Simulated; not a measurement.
## O on Al(110): change of the work function

Aim: the work function of Al(110) at several coverages of O (longbridge site), and the dipole that each adsorbate carries.

Program: an electronic-structure code. Level of theory: plane-wave DFT, PBE, built-in PAW. Results are calculated unless marked as measured.

## 1. Set-up

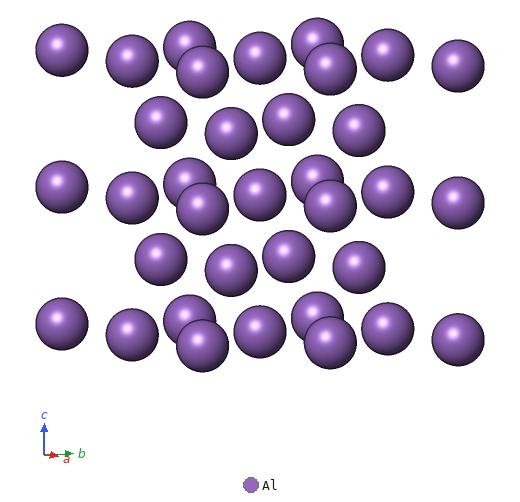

The cell as given, from the side, with the c axis up (aluminium purple). 2×2×1 cells are drawn. Some periodic images of atoms are drawn too.

The cell holds 5 atoms: 5 Al. Its edges and angles: a = 4.050 Å, b = 2.864 Å, c = 23.728 Å, α = 90.0°, β = 90.0°, γ = 90.0°. Vacuum lies along c.

## 2. The clean slab

The bare slab comes first, as the zero from which every change is counted. The two lowest layers are held at bulk places and the upper ones relax. The dipole correction removes the false field that a one-sided slab makes across the periodic vacuum, so each face gets a flat vacuum level of its own.

input.yaml reads:

```yaml
crystal:
  lattice:
    - [4.05, 0.0, 0.0]
    - [0.0, 2.8637824638, 0.0]
    - [0.0, 0.0, 23.7275649276]
  atoms:
    - { symbol: Al, position: [0.0, 0.0, 0.3793056737] }
    - { symbol: Al, position: [0.5, 0.5, 0.4396528368] }
    - { symbol: Al, position: [0.0, 0.0, 0.5] }
    - { symbol: Al, position: [0.5, 0.5, 0.5603471632] }
    - { symbol: Al, position: [0.0, 0.0, 0.6206943263] }
kpoints:
  mp_grid: { grid: [8, 10, 1] }
hamiltonian:
  xc: pbe
scf:
  occupations: { method: fermi_dirac, width: 0.1 }
  convergence: { dr2_threshold: 1.0e-08 }
efield:
  axis: 3
  dipole_correction: true
  ramp_position: 0.97
  ramp_width: 0.06
relax:
  f_tol: 0.02
  max_steps: 60
  constraints: [{ sites: [0, 1] }]
output:
  write_potential: true
  write_density: true
  volumetric_format: npy
```

On the command line:

```console
$ dft run input.yaml --threads 4 --pin off --max-ram 6144MiB --backend cpu --events-out ev --progress --plain --runs-dir out
```

Numbers of over 12 decimals in the logs are rounded to 6 here.

Log:

```text
Engine: dft, aarch64-unknown-linux-gnu
Pseudopotentials: kind: paw
Pseudopotential: Al, paw, valence charge 3, recommended cutoff 420 eV (normal), Al.paw
Functional definition: PBE
  parameter kappa = 0.804
  parameter beta = 0.066725
  exchange = pbe_x(kappa = kappa, mu = beta*pi^2/3)
  correlation = pbe_c(beta = beta)
Crystal: 5 atoms, lattice volume = 275.200 Å³
Basis set: ecut = 420 eV, 5383 PW (Γ), exchange–correlation on 60×40×320 points (8 copies of the dense FFT grid, shifted against one another)
Bands: 13, of which v1, the nominal top of the filled ones, is band 8 counted from 1 (7 counted from 0)
Symmetry: 4 space group operations
k-points: 30 of 80
Non-local potential: Al, projectors of the file, l = 0: 2, l = 1: 2, l = 2: 1
PAW form: soft (Blöchl's): semilocal exchange-correlation on the pseudo side does not see the compensation charge
PAW one-centre angular grid: Al, 110 points (default); XC on 64 Gauss nodes
Initial density: superposition of atomic densities (neutral atoms: chi_scale 0, normalization atom), corrected by the library's trained network
Initial wavefunctions: pseudopotential atomic-orbital guess
Functional: x = pbe(κ = 0.804, μ = 0.219515), c = pbe(β = 0.066725)
SCF iter   1: F=—  HF=-2686.120360 eV  |F-HF|=—  |Δ(HF+E_count)|=         —  Δρ=1.03e-3  dr2=5.06e-3  ethr=1.77e-3  p=0.000 e·Å  D=8.51e-15 V/Å  ΔV_dip=-0.00 eV  dr2_dipole=9.03e-11  V_vac-E_F(+/−)=3.92/3.92 eV  ⟨swp⟩=8.9  Hψ=3210  notcnv=0
efield: sawtooth ramp at fractional position 0.9700 (set: `efield.ramp_position`, or a place that a band, a saddle search or an elastic batch's reference lends), width 0.0600; the density the first Hamiltonian is built on has a dipole p = 0.000 e·Å; the dipole correction subtracts the counter field D = 8.51e-15 V/Å, which shifts the + side's vacuum level by -0.00 eV against the − side's; the planar-averaged density in the ramp window peaks in size at 5.3e-6 e/Å³
preconditioner: auto → LDOS  [metal: Δε(μ)=0.036 eV  Ē_g=6.210 eV  σ=0.100 eV  W_gap=0.09  n_scr=22 (ndim 8)  ℏωp=8.7 eV  f_vac=0.557  D(μ)=2.53/eV (n_scr^D=8)  β→1.0]
SCF iter   2: F=—  HF=-2686.120757 eV  |F-HF|=—  |Δ(HF+E_count)|=   3.98e-4  Δρ=2.65e-4  dr2=3.50e-4  ethr=3.37e-5  p=0.000 e·Å  D=1.17e-5 V/Å  ΔV_dip=-0.00 eV  dr2_dipole=5.25e-12  V_vac-E_F(+/−)=3.98/3.98 eV  ⟨swp⟩=2.4  Hψ=909  notcnv=0
SCF iter   3: F=—  HF=-2686.120885 eV  |F-HF|=—  |Δ(HF+E_count)|=   1.27e-4  Δρ=7.90e-5  dr2=3.11e-5  ethr=2.34e-6  p=0.000 e·Å  D=4.50e-6 V/Å  ΔV_dip=-0.00 eV  dr2_dipole=3.13e-11  V_vac-E_F(+/−)=3.99/3.99 eV  ⟨swp⟩=2.5  Hψ=681  notcnv=0
SCF iter   4: F=—  HF=-2686.120982 eV  |F-HF|=—  |Δ(HF+E_count)|=   9.73e-5  Δρ=2.01e-5  dr2=1.89e-6  ethr=2.07e-7  p=0.000 e·Å  D=7.17e-7 V/Å  ΔV_dip=-0.00 eV  dr2_dipole=1.03e-11  V_vac-E_F(+/−)=3.98/3.98 eV  ⟨swp⟩=2.6  Hψ=662  notcnv=0
SCF iter   5: F=—  HF=-2686.120991 eV  |F-HF|=—  |Δ(HF+E_count)|=   9.33e-6  Δρ=5.24e-6  dr2=1.43e-7  ethr=1.26e-8  p=0.000 e·Å  D=1.89e-7 V/Å  ΔV_dip=-0.00 eV  dr2_dipole=4.85e-13  V_vac-E_F(+/−)=3.99/3.99 eV  ⟨swp⟩=2.6  Hψ=642  notcnv=0
SCF iter   6: F=-2686.120991 eV  HF=-2686.120991 eV  |F-HF|=1.02e-8  |Δ(HF+E_count)|=   2.37e-7  Δρ=9.00e-7  dr2=5.63e-9  ethr=6.67e-11  p=-0.000 e·Å  D=-3.85e-8 V/Å  ΔV_dip=0.00 eV  dr2_dipole=1.56e-13  V_vac-E_F(+/−)=3.99/3.99 eV  ⟨swp⟩=7.9  Hψ=2832  notcnv=0
SCF 1 converged in 6 iterations: F = -2686.120991 eV  dr2 = 5.63e-9
  greatest PAW one-centre occupation: 0.484 electrons in one spin orbital (limit 2), on the Al atom at site 0 (counted from 0), in its partial waves of l = 0
relax step   1: F+E_penalty+E_count = -2686.12099146 eV  Δ(F+E_penalty+E_count) = +0.000e0 eV  max|allowed force component| = 2.224e-1 eV/Å  Δτ_max = 0.0000 Å  (6 SCF iters, accepted)
Initial density: handed on by an earlier stage of this run
Initial wavefunctions: those handed on with the density
iter 1 solved again at ethr=5.03e-5 eV; its pass at ethr=3.10e-3 eV (dr2=7.55e-3 eV) is discarded
SCF iter   1: F=—  HF=-2686.134088 eV  |F-HF|=—  |Δ(HF+E_count)|=         —  Δρ=1.00e-3  dr2=9.92e-3  ethr=5.03e-5  p=-0.000 e·Å  D=-4.09e-8 V/Å  ΔV_dip=0.00 eV  dr2_dipole=5.54e-5  V_vac-E_F(+/−)=4.01/4.01 eV  ⟨swp⟩=2.4  Hψ=2332  notcnv=0
efield: sawtooth ramp at fractional position 0.9700 (set: `efield.ramp_position`, or a place that a band, a saddle search or an elastic batch's reference lends), width 0.0600; the density the first Hamiltonian is built on has a dipole p = -0.000 e·Å; the dipole correction subtracts the counter field D = -4.09e-8 V/Å, which shifts the + side's vacuum level by +0.00 eV against the − side's; the planar-averaged density in the ramp window peaks in size at 6.0e-8 e/Å³
eigensolver tolerance schedule calibrated: the retry pair's looser diagonalisation under-reported the residual by θ = 0.24 (0.13/decade); ethr = c·dr2/N_el runs at the constant in force after the calibration composes with the one it found (an armed cap, an earlier calibration), c = 5.6e-2
preconditioner: auto → LDOS  [metal: Δε(μ)=0.046 eV  Ē_g=6.256 eV  σ=0.100 eV  W_gap=0.11  n_scr=22 (ndim 8)  ℏωp=8.7 eV  f_vac=0.561  D(μ)=2.44/eV (n_scr^D=8)  β→1.0]
SCF iter   2: F=—  HF=-2686.132290 eV  |F-HF|=—  |Δ(HF+E_count)|=   1.80e-3  Δρ=4.77e-4  dr2=1.52e-3  ethr=3.70e-5  p=0.001 e·Å  D=8.03e-4 V/Å  ΔV_dip=-0.02 eV  dr2_dipole=6.26e-6  V_vac-E_F(+/−)=3.97/3.99 eV  ⟨swp⟩=2.3  Hψ=659  notcnv=0
SCF iter   3: F=—  HF=-2686.132244 eV  |F-HF|=—  |Δ(HF+E_count)|=   4.56e-5  Δρ=9.00e-5  dr2=6.88e-5  ethr=5.68e-6  p=-0.000 e·Å  D=-2.07e-4 V/Å  ΔV_dip=0.00 eV  dr2_dipole=1.23e-6  V_vac-E_F(+/−)=4.00/3.99 eV  ⟨swp⟩=2.1  Hψ=647  notcnv=0
SCF iter   4: F=—  HF=-2686.132351 eV  |F-HF|=—  |Δ(HF+E_count)|=   1.06e-4  Δρ=1.97e-5  dr2=2.40e-6  ethr=2.57e-7  p=-0.000 e·Å  D=-1.62e-4 V/Å  ΔV_dip=0.00 eV  dr2_dipole=2.43e-7  V_vac-E_F(+/−)=4.00/3.99 eV  ⟨swp⟩=2.2  Hψ=659  notcnv=0
SCF iter   5: F=—  HF=-2686.132359 eV  |F-HF|=—  |Δ(HF+E_count)|=   8.47e-6  Δρ=4.75e-6  dr2=1.39e-7  ethr=8.95e-9  p=-0.000 e·Å  D=-2.08e-4 V/Å  ΔV_dip=0.00 eV  dr2_dipole=7.13e-9  V_vac-E_F(+/−)=4.00/3.99 eV  ⟨swp⟩=2.7  Hψ=686  notcnv=0
SCF iter   6: F=—  HF=-2686.132359 eV  |F-HF|=—  |Δ(HF+E_count)|=   8.33e-8  Δρ=1.46e-6  dr2=1.43e-8  ethr=3.73e-11  p=-0.000 e·Å  D=-2.13e-4 V/Å  ΔV_dip=0.01 eV  dr2_dipole=2.72e-10  V_vac-E_F(+/−)=4.00/3.99 eV  ⟨swp⟩=10.1  Hψ=2723  notcnv=0
SCF iter   7: F=-2686.132359 eV  HF=-2686.132359 eV  |F-HF|=2.96e-9  |Δ(HF+E_count)|=   3.93e-8  Δρ=2.75e-7  dr2=2.85e-10  ethr=3.73e-11  p=-0.000 e·Å  D=-2.15e-4 V/Å  ΔV_dip=0.01 eV  dr2_dipole=1.17e-11  V_vac-E_F(+/−)=4.00/3.99 eV  ⟨swp⟩=9.1  Hψ=2400  notcnv=0
SCF 2 converged in 7 iterations: F = -2686.132359 eV  dr2 = 2.85e-10
relax step   2: F+E_penalty+E_count = -2686.13235942 eV  Δ(F+E_penalty+E_count) = -1.137e-2 eV  max|allowed force component| = 5.198e-2 eV/Å  Δτ_max = 0.0966 Å  (7 SCF iters, accepted)
SCF iter   1: F=—  HF=-2686.132749 eV  |F-HF|=—  |Δ(HF+E_count)|=         —  Δρ=2.18e-4  dr2=6.63e-4  ethr=1.63e-5  p=-0.000 e·Å  D=-2.15e-4 V/Å  ΔV_dip=0.01 eV  dr2_dipole=6.07e-6  V_vac-E_F(+/−)=4.00/3.99 eV  ⟨swp⟩=2.0  Hψ=1260  notcnv=0
efield: sawtooth ramp at fractional position 0.9700 (set: `efield.ramp_position`, or a place that a band, a saddle search or an elastic batch's reference lends), width 0.0600; the density the first Hamiltonian is built on has a dipole p = -0.000 e·Å; the dipole correction subtracts the counter field D = -2.15e-4 V/Å, which shifts the + side's vacuum level by +0.01 eV against the − side's; the planar-averaged density in the ramp window peaks in size at 4.4e-8 e/Å³
preconditioner: auto → LDOS  [metal: Δε(μ)=0.042 eV  Ē_g=6.244 eV  σ=0.100 eV  W_gap=0.11  n_scr=22 (ndim 8)  ℏωp=8.7 eV  f_vac=0.559  D(μ)=2.43/eV (n_scr^D=8)  β→1.0]
SCF iter   2: F=—  HF=-2686.132604 eV  |F-HF|=—  |Δ(HF+E_count)|=   1.45e-4  Δρ=1.00e-4  dr2=6.41e-5  ethr=4.42e-6  p=-0.000 e·Å  D=-2.57e-4 V/Å  ΔV_dip=0.01 eV  dr2_dipole=5.03e-7  V_vac-E_F(+/−)=4.00/3.99 eV  ⟨swp⟩=2.6  Hψ=824  notcnv=0
SCF iter   3: F=—  HF=-2686.132729 eV  |F-HF|=—  |Δ(HF+E_count)|=   1.26e-4  Δρ=2.11e-5  dr2=5.35e-6  ethr=4.27e-7  p=-0.000 e·Å  D=-1.19e-4 V/Å  ΔV_dip=0.00 eV  dr2_dipole=4.51e-7  V_vac-E_F(+/−)=4.00/3.99 eV  ⟨swp⟩=2.4  Hψ=618  notcnv=0
SCF iter   4: F=—  HF=-2686.132737 eV  |F-HF|=—  |Δ(HF+E_count)|=   8.19e-6  Δρ=4.92e-6  dr2=2.79e-7  ethr=3.57e-8  p=-0.000 e·Å  D=-1.40e-4 V/Å  ΔV_dip=0.00 eV  dr2_dipole=3.34e-9  V_vac-E_F(+/−)=4.00/3.99 eV  ⟨swp⟩=2.3  Hψ=637  notcnv=0
SCF iter   5: F=-2686.132738 eV  HF=-2686.132738 eV  |F-HF|=1.76e-8  |Δ(HF+E_count)|=   7.77e-8  Δρ=1.23e-6  dr2=6.58e-9  ethr=6.67e-11  p=-0.000 e·Å  D=-1.19e-4 V/Å  ΔV_dip=0.00 eV  dr2_dipole=7.75e-12  V_vac-E_F(+/−)=3.99/3.99 eV  ⟨swp⟩=8.2  Hψ=2887  notcnv=0
SCF 3 converged in 5 iterations: F = -2686.132738 eV  dr2 = 6.58e-9
relax step   3: F+E_penalty+E_count = -2686.13273755 eV  Δ(F+E_penalty+E_count) = -3.781e-4 eV  max|allowed force component| = 1.131e-2 eV/Å  Δτ_max = 0.0135 Å  (5 SCF iters, accepted)
NSCF: frozen V_eff on 30 k-points
the band table was solved once a step of the walk had ended and its energy, with any forces and stress, was formed, with the checks that follow a solve (3656 applications of the Hamiltonian). They found nothing against the state; the energy, forces and stress were not computed again (output.eigenvalues in the input reference)
WARN: The output density's exchange-correlation potential varies sharply where the density is thin. Do not read a vacuum level from v_tot or v_xc, or from such a field of the output density. On a cell that repeats whose density bears no net charge and no dipole along the vacuum's axis use v_es (v_loc + v_h of the components); under efield.dipole_correction with no amplitude use v_es + v_field, which holds any externa [...]
SCF converged after 5 iterations
Free energy (F): -2686.132738 eV
Harris-Foulkes:  -2686.132738 eV  (|F-HF|=1.76e-8)
Internal energy: -2686.055265 eV  (E = F + TS)
E sigma→0 (E₀):  -2686.094001 eV
Entropy (-TS):   -0.077473 eV (-15.495 meV/atom)
Fermi energy:    -0.324241 eV
Dipole field:    D = -0.000116 V/Å  (p = -0.000176 e·Å, saw-weighted, corrected)
Work function:   Φ+ = 3.9949 eV   Φ− = 3.9922 eV
Levels:          The Fermi level and band energies are counted from a zero that moves with the ramp; work functions are not
--- Per-component energies (eV) ---
  E_band       = -67.037371
  E_kinetic    = 106.992727
  E_local      = -3316.049869  (includes V_loc(G=0)·N_el)
  E_nonlocal   = 52.541009
  E_hartree    = 1623.450359
  E_xc         = -194.584552
  E_vxc        = -139.262450  (∫ρ·V_xc dr)
  E_paw        = -2336.476095  (= ΣΔE_a)
  E_vpaw       = -18.159634  (= ΣTr[D̂ρ^β])
  E_aug_tail   = -0.000011  (compensation charges beyond the density's cutoff)
  E_efield     = 0.000000  (sawtooth field / dipole correction)
  E_vefield    = -0.000037  (∫n·V_field dr)
  E_ewald      = 1378.071166
  E_smearing   = -0.077473  (= −TS)
  E_closure    = -0.000000  (closes the sum)
  Σ components = -2686.132738   (vs F -2686.132738, Δ=0.00e0)
--- Forces (eV/Å), atoms counted from 1 ---
  atom   1  Al     0.00000000     0.00000000     0.17191758
  atom   2  Al     0.00000000     0.00000000    -0.17258226
  atom   3  Al     0.00000000     0.00000000     0.01131119
  atom   4  Al     0.00000000     0.00000000    -0.00776656
  atom   5  Al     0.00000000     0.00000000    -0.00286376
  max |Σ_I F_I| component: 1.62e-5 eV/Å
--- Band table (eV; the first three rows and the last of 30) ---
  k-point 0: bands = [... 4 lower, -2.8147, -1.4319, -1.2153, -1.0817, 0.3482, 1.3723, 1.7080, 3.0230, ... 1 higher]
  k-point 1: bands = [... 4 lower, -2.6498, -1.2646, -1.0505, -0.9199, 0.5134, 1.5375, 1.8516, 2.8769, ... 1 higher]
  k-point 2: bands = [... 4 lower, -2.1548, -0.8722, -0.5560, -0.4821, 0.4493, 0.9403, 1.7353, 2.0325, ... 1 higher]
  k-point 29: bands = [... 4 lower, -3.0322, -3.0114, -2.8411, -1.7330, -1.0960, -0.0187, 0.3412, 0.5050, ... 1 higher]
--- Relaxed structure (3 steps of the walk, 3 accepted, 0 SCFs on fresh bases) ---
  F+E_penalty+E_count = -2686.13273755 eV   max|allowed force component| = 1.131e-2 eV/Å
  atoms:
    - { symbol: Al, position: [0.0, 0.0, 0.3793056737] }
    - { symbol: Al, position: [0.5, 0.5, 0.4396528368] }
    - { symbol: Al, position: [0.0, 0.0, 0.498766] }
    - { symbol: Al, position: [0.5, 0.5, 0.560974] }
    - { symbol: Al, position: [0.0, 0.0, 0.616776] }
```

The job ended after 23 s (4 threads of Arm Neoverse N1, shared host; peak memory 0.48 GiB).

Relaxation path:

```
step  energy less that of the first step (eV)  largest force component (eV/Å)
   1                                   0.0000                          0.2224
   2                                  -0.0114                          0.0520
   3                                  -0.0117                          0.0113
```

Forces are held to the 4 operations that the run works with; a distortion that breaks them can't arise in this run.

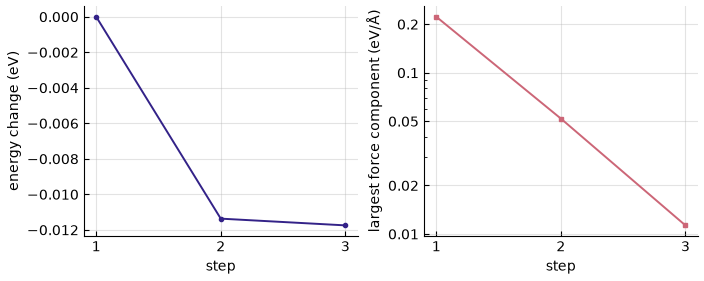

Energy and largest force along the relaxation.

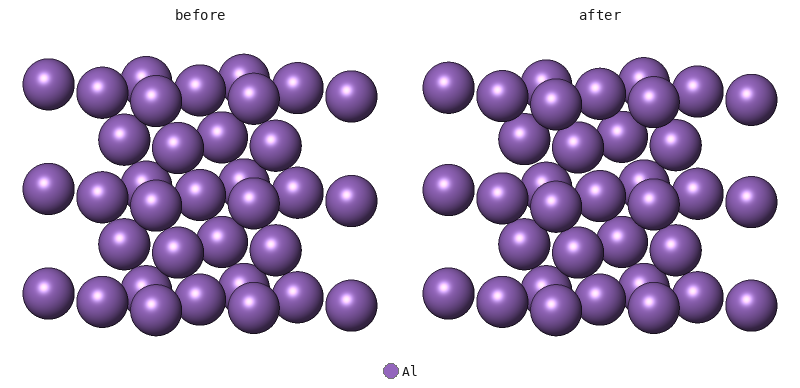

The structure before and after the relaxation, drawn at the same scale.

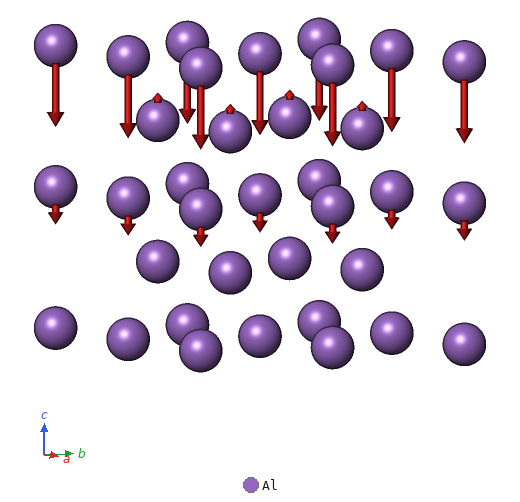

Displacements in the relaxation, exaggerated; the longest in the cell stands for 0.09 Å. 2×2×1 cells are drawn. Some periodic images of atoms are drawn too.

The atoms that moved most (Å):

```csv
atom,dx,dy,dz,length
Al5,0.000,0.000,-0.093,0.093
Al3,0.000,0.000,-0.029,0.029
Al4,0.000,0.000,0.015,0.015
```

The relaxed structure:

```xyz
5
Lattice="4.0500 0.0000 0.0000 0.0000 2.8638 0.0000 0.0000 0.0000 23.7276" Properties=species:S:1:pos:R:3
Al    0.0000    0.0000    9.0000
Al    2.0250    1.4319   10.4319
Al    0.0000    0.0000   11.8345
Al    2.0250    1.4319   13.3105
Al    0.0000    0.0000   14.6346
```

This step gave:

```yaml
energy_at_zero_smearing: -2686.0940 eV
work_function_upper_face: 3.995 eV
dipole_along_the_normal: -1.76e-4 e·Å
```

Running mean over 1.432 Å of the planar mean; the ramp of the sawtooth is left out. The electron's electrostatic potential energy less the Fermi level by z:

```
z (Å)  electron's electrostatic potential energy less the Fermi level (eV)
    3                                                                 3.99
    4                                                                 3.99
    5                                                                 3.99
    6                                                                 3.95
    7                                                                 3.59
    8                                                                0.664
    9                                                                -3.65
   10                                                                -4.67
   11                                                                -4.82
   12                                                                -4.64
   13                                                                -4.67
   14                                                                -4.99
   15                                                                -2.40
   16                                                                 2.24
   17                                                                 3.82
   18                                                                 3.98
   19                                                                 3.99
   20                                                                 3.99
```

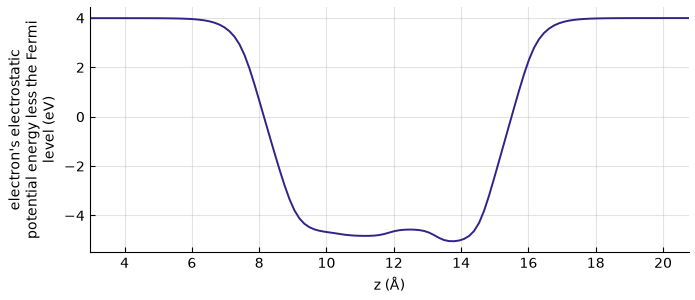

Electron's electrostatic potential energy less the Fermi level, plotted against z.

The relaxation took 3 steps and lowered the energy by 0.012 eV; the largest force on the free atoms ends at 0.011 eV/Å.

The work function of the upper face is 3.99 eV.

(Continued in part 2 of 6.)

[Logs are printed without paths, hosts, clocks, repeated set-up lines and the standing remarks that a program may print on its own settings, such as how far it seeks lower states.]

[Hosts, paths, dates, database ids (printed as entryN), source tags and the programs' standing remarks are cut or masked in the printed files.]

[Maps of the electrostatic potential energy from the program leave out the sawtooth potential of an applied field or a dipole correction, so their vacuum need not be flat; planar profiles and work functions include it.]
